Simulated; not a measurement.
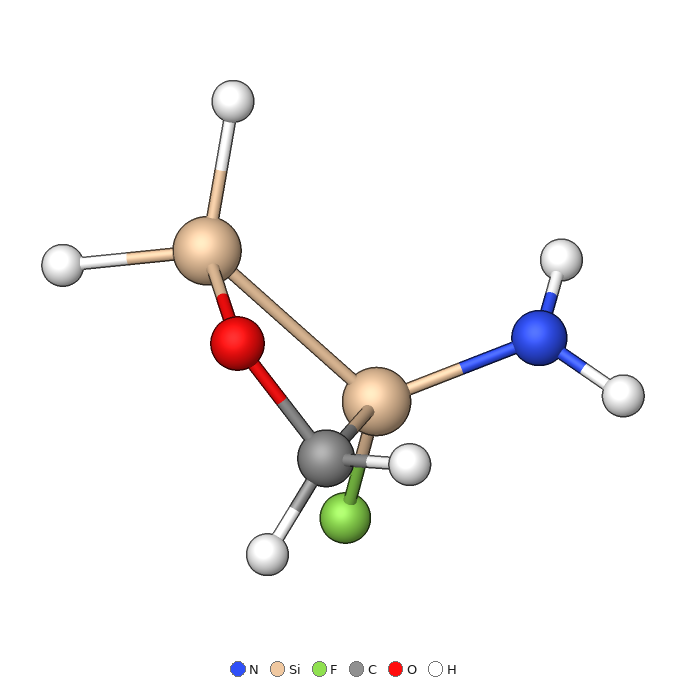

(Drawn from a calculation with the program.)

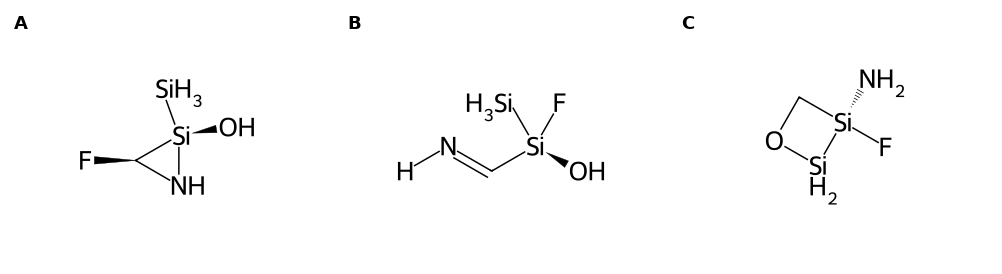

The first picture shows one of the molecules drawn in the second. Which?

Answer. C, `N[Si@@]1(F)CO[SiH2]1`.

Timing: 3 timed runs behind this (inputs of 12 atoms) took 27 to 41 s of wall time each, on one NVIDIA H100 GPU, with 2 threads of AMD EPYC 7R13. The hosts and some GPUs were shared, so the times are rough. The program was a development build.
